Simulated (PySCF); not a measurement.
**SnO (tin(ii) oxide): CCSD(T)/STO-6G**

What is the vertical singlet–triplet gap of SnO (tin(ii) oxide) at CCSD(T)/STO-6G? The job is set up through a Python script.

The results are computed with PySCF 2.14.0.

## 1. The molecule

SnO: 2 atoms, total charge 0, spin state singlet. As SMILES, `[O]=[Sn]`. Geometry: relaxed at PBE0-D4/def2-TZVP.

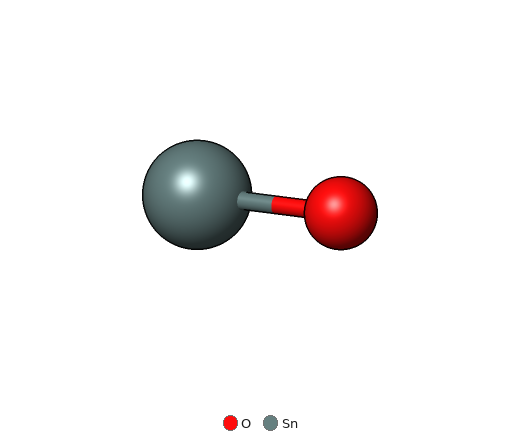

The structure, seen from a chosen angle (oxygen red, tin teal).

## 2. A single-point energy at CCSD(T)/STO-6G

Contents of run.py:

```python
# tin(ii) oxide
from pyscf import gto, scf, cc

mol = gto.M(
    atom='O -0.000000 0.000000 -0.007080; Sn 0.000000 -0.000000 1.810660',
    spin=0,
    verbose=3,
    basis='sto-6g',
    max_memory=1860,
)

myscf = scf.RHF(mol)
myscf.conv_tol = 1e-10
myscf.kernel()
if not myscf.converged:
    myscf = myscf.newton().run(myscf.mo_coeff, myscf.mo_occ)

mycc = cc.CCSD(myscf, frozen=19)
mycc.kernel()
e_t = mycc.ccsd_t()
etot = mycc.e_tot + e_t
print('E(%s) = %.9f' % ('CCSD(T)', etot))
```

Launch:

```sh
$ OMP_NUM_THREADS=1 python run.py
```

The program printed:

```text
converged SCF energy = -6068.78254578752
E(CCSD) = -6068.926960903136  E_corr = -0.1444151156162094
CCSD(T) correction = -0.0285964244339453
E(CCSD(T)) = -6068.955557328
```

Run time: 2.1 s. Hardware: 1 thread of Arm Neoverse V1, shared host; peak memory 0.11 GiB.

## 3. The triplet, same level

Contents of start.xyz:

```xyz
2
OSn
O      0.000000     0.000000    -0.007080
Sn     0.000000     0.000000     1.810660
```

Contents of calc.py:

```python
from pyscf import gto, scf, cc

mol = gto.Mole()
mol.atom = 'start.xyz'
mol.basis = 'sto-6g'
mol.max_memory = 1860
mol.verbose = 4
mol.spin = 2
mol.charge = 0
mol.build()

calc0 = scf.UHF(mol)
calc0.conv_tol = 1e-10
calc0.kernel()
if not calc0.converged:
    calc0 = calc0.newton().run(calc0.mo_coeff, calc0.mo_occ)

mycc = cc.CCSD(calc0, frozen=19)
mycc.kernel()
e_t = mycc.ccsd_t()
e_tot = mycc.e_tot + e_t
print('E = %.10f Eh' % e_tot)
```

Launch:

```sh
$ OMP_NUM_THREADS=1 python calc.py
```

The program printed:

```text
PySCF version 2.14.0

[INPUT] num. atoms = 2
[INPUT] num. electrons = 58
[INPUT] charge = 0
[INPUT] spin (= nelec alpha-beta = 2S) = 2
[INPUT] symmetry False subgroup None
[INPUT] Mole.unit = angstrom
[INPUT] Symbol           X                Y                Z      unit          X                Y                Z       unit  Magmom
[INPUT]  1 O      0.000000000000   0.000000000000  -0.007080000000 AA    0.000000000000   0.000000000000  -0.013379260962 Bohr   0.0
[INPUT]  2 Sn     0.000000000000   0.000000000000   1.810660000000 AA    0.000000000000   0.000000000000   3.421651504705 Bohr   0.0

nuclear repulsion = 116.447283092191
number of shells = 14
number of NR pGTOs = 192
number of NR cGTOs = 32
basis = sto-6g
ecp = {}

******** <class 'pyscf.scf.uhf.UHF'> ********
method = UHF
initial guess = minao
damping factor = 0
level_shift factor = 0
DIIS = <class 'pyscf.scf.diis.CDIIS'>
diis_start_cycle = 1
diis_space = 8
diis_damp = 0
SCF conv_tol = 1e-10
SCF conv_tol_grad = None
SCF max_cycles = 50
direct_scf = True
direct_scf_tol = 1e-13
number electrons alpha = 30  beta = 28
Set gradient conv threshold to 1e-05
init E= -6054.09141018188

[... the frontier-level lines of each cycle are left out ...]



cycle= 1 E= -6068.56295491644  delta_E= -14.5  |g|= 0.361  |ddm|= 1.83
cycle= 2 E= -6068.41090991248  delta_E= 0.152  |g|= 0.641  |ddm|= 1.38
cycle= 3 E= -6068.70289225041  delta_E= -0.292  |g|= 0.0601  |ddm|= 0.773
cycle= 4 E= -6068.71255909312  delta_E= -0.00967  |g|= 0.0359  |ddm|= 0.201
cycle= 5 E= -6068.71765592592  delta_E= -0.0051  |g|= 0.0321  |ddm|= 0.132
cycle= 6 E= -6068.72588079549  delta_E= -0.00822  |g|= 0.025  |ddm|= 0.253
cycle= 7 E= -6068.73149522465  delta_E= -0.00561  |g|= 0.0185  |ddm|= 0.456
cycle= 8 E= -6068.73074734419  delta_E= 0.000748  |g|= 0.017  |ddm|= 0.226
cycle= 9 E= -6068.73187062258  delta_E= -0.00112  |g|= 0.00897  |ddm|= 0.0986
cycle= 10 E= -6068.73215524356  delta_E= -0.000285  |g|= 0.00207  |ddm|= 0.0545
cycle= 11 E= -6068.73217823251  delta_E= -2.3e-05  |g|= 0.000412  |ddm|= 0.024
cycle= 12 E= -6068.73217858998  delta_E= -3.57e-07  |g|= 0.000365  |ddm|= 0.00198
cycle= 13 E= -6068.73217872128  delta_E= -1.31e-07  |g|= 0.000213  |ddm|= 0.00165
cycle= 14 E= -6068.73217887966  delta_E= -1.58e-07  |g|= 3.75e-05  |ddm|= 0.00203
cycle= 15 E= -6068.73217888653  delta_E= -6.87e-09  |g|= 1.26e-05  |ddm|= 0.000504
cycle= 16 E= -6068.7321788874  delta_E= -8.71e-10  |g|= 1.71e-06  |ddm|= 0.000137
cycle= 17 E= -6068.73217888741  delta_E= -7.28e-12  |g|= 3.04e-07  |ddm|= 1.63e-05
Extra cycle  E= -6068.73217888741  delta_E= -4.55e-12  |g|= 1.72e-07  |ddm|= 9.29e-07
converged SCF energy = -6068.73217888741  <S^2> = 2.0153448  2S+1 = 3.0102125

******** <class 'pyscf.cc.uccsd.UCCSD'> ********
CC2 = 0
CCSD nocc = (np.int64(11), np.int64(9)), nmo = (13, 13)
frozen orbitals 19
max_cycle = 50
direct = 0
conv_tol = 1e-07
conv_tol_normt = 1e-06
diis_space = 6
diis_start_cycle = 0
diis_start_energy_diff = 1e+09
Init t2, MP2 energy = -0.0479434230415701
Init E_corr(UCCSD) = -0.0479434230416208
cycle = 1  E_corr(UCCSD) = -0.0498933757928345  dE = -0.00194995275  norm(t1,t2) = 0.136775
cycle = 2  E_corr(UCCSD) = -0.0608646815716217  dE = -0.0109713058  norm(t1,t2) = 0.0727657
cycle = 3  E_corr(UCCSD) = -0.0618811078211987  dE = -0.00101642625  norm(t1,t2) = 0.0646327
cycle = 4  E_corr(UCCSD) = -0.0757160329439096  dE = -0.0138349251  norm(t1,t2) = 0.0536112
cycle = 5  E_corr(UCCSD) = -0.082253962880487  dE = -0.00653792994  norm(t1,t2) = 0.0325215
cycle = 6  E_corr(UCCSD) = -0.0863847420280282  dE = -0.00413077915  norm(t1,t2) = 0.0155416
cycle = 7  E_corr(UCCSD) = -0.0863640116820202  dE = 2.0730346e-05  norm(t1,t2) = 0.00982784
cycle = 8  E_corr(UCCSD) = -0.0868714050252942  dE = -0.000507393343  norm(t1,t2) = 0.00493793
cycle = 9  E_corr(UCCSD) = -0.087452058554838  dE = -0.00058065353  norm(t1,t2) = 0.00301231
cycle = 10  E_corr(UCCSD) = -0.0874562765924741  dE = -4.21803764e-06  norm(t1,t2) = 0.00140877
cycle = 11  E_corr(UCCSD) = -0.0874708035235471  dE = -1.45269311e-05  norm(t1,t2) = 0.000888775
cycle = 12  E_corr(UCCSD) = -0.0874976358370649  dE = -2.68323135e-05  norm(t1,t2) = 0.000535707
cycle = 13  E_corr(UCCSD) = -0.0875030569282941  dE = -5.42109123e-06  norm(t1,t2) = 0.000369374
cycle = 14  E_corr(UCCSD) = -0.087497457039569  dE = 5.59988873e-06  norm(t1,t2) = 0.000236047
cycle = 15  E_corr(UCCSD) = -0.0875007854038138  dE = -3.32836424e-06  norm(t1,t2) = 0.000124531
cycle = 16  E_corr(UCCSD) = -0.0875048255187704  dE = -4.04011496e-06  norm(t1,t2) = 5.27291e-05
cycle = 17  E_corr(UCCSD) = -0.0875068274659005  dE = -2.00194713e-06  norm(t1,t2) = 1.9646e-05
cycle = 18  E_corr(UCCSD) = -0.0875077750391353  dE = -9.47573235e-07  norm(t1,t2) = 1.2498e-05
cycle = 19  E_corr(UCCSD) = -0.0875084190170292  dE = -6.43977894e-07  norm(t1,t2) = 6.30714e-06
cycle = 20  E_corr(UCCSD) = -0.0875083314848778  dE = 8.75321513e-08  norm(t1,t2) = 4.11944e-06
cycle = 21  E_corr(UCCSD) = -0.0875081742962092  dE = 1.57188669e-07  norm(t1,t2) = 2.87011e-06
cycle = 22  E_corr(UCCSD) = -0.0875080177415097  dE = 1.56554699e-07  norm(t1,t2) = 1.89962e-06
cycle = 23  E_corr(UCCSD) = -0.0875079068326273  dE = 1.10908882e-07  norm(t1,t2) = 1.23958e-06
cycle = 24  E_corr(UCCSD) = -0.0875078108739964  dE = 9.59586309e-08  norm(t1,t2) = 7.17112e-07
UCCSD converged
E(UCCSD) = -6068.819686698283  E_corr = -0.08750781087399638
UCCSD(T) correction = -0.0125933206257381
E = -6068.8322800189 Eh
```

Wall time 2.3 s (1 thread of Arm Neoverse V1, shared host); peak memory 0.11 GiB.

## 4. Summary of results

At CCSD(T)/STO-6G, 19 core orbitals frozen:

| quantity | value |
| --- | --- |
| singlet: total energy | -6068.95556 Eh |
| singlet: dipole moment (Hartree–Fock density) | 1.81 D |
| singlet: HOMO energy (Hartree–Fock orbitals) | -5.96 eV |
| singlet: LUMO energy (Hartree–Fock orbitals) | 5.63 eV |
| singlet: HOMO–LUMO gap (Hartree–Fock orbitals) | 11.59 eV |
| singlet: correlation energy (19 core orbitals frozen) | -173.0 mEh |
| singlet: (T) correction | -28.60 mEh |
| singlet: T1 diagnostic | 0.040 |
| triplet: total energy | -6068.83228 Eh |
| triplet: dipole moment (Hartree–Fock density) | 0.99 D |
| triplet: HOMO energy (Hartree–Fock orbitals) (highest over α and β) | -3.07 eV |
| triplet: LUMO energy (Hartree–Fock orbitals) (lowest over α and β) | 5.12 eV |
| triplet: correlation energy (19 core orbitals frozen) | -100.1 mEh |
| triplet: (T) correction | -12.59 mEh |
| triplet: ⟨S²⟩ of the reference determinant | 2.015 |
| triplet: T1 diagnostic | 0.090 |
| vertical energy of the triplet above the singlet | 3.355 eV |

**Reading.** At this shape the triplet lies 3.35 eV (77 kcal/mol) above the singlet. In a minimal basis such a difference can be off by several eV, whatever the method. The T1 diagnostic (singlet) of 0.040 is above the customary mark for such species, so a single reference may not serve. The triples (singlet) make up 16.5 % of the correlation energy. Relativity is left out (singlet) although the molecule holds a heavy atom. The T1 diagnostic (triplet) of 0.090 is above the customary mark for such species, so a single reference may not serve.
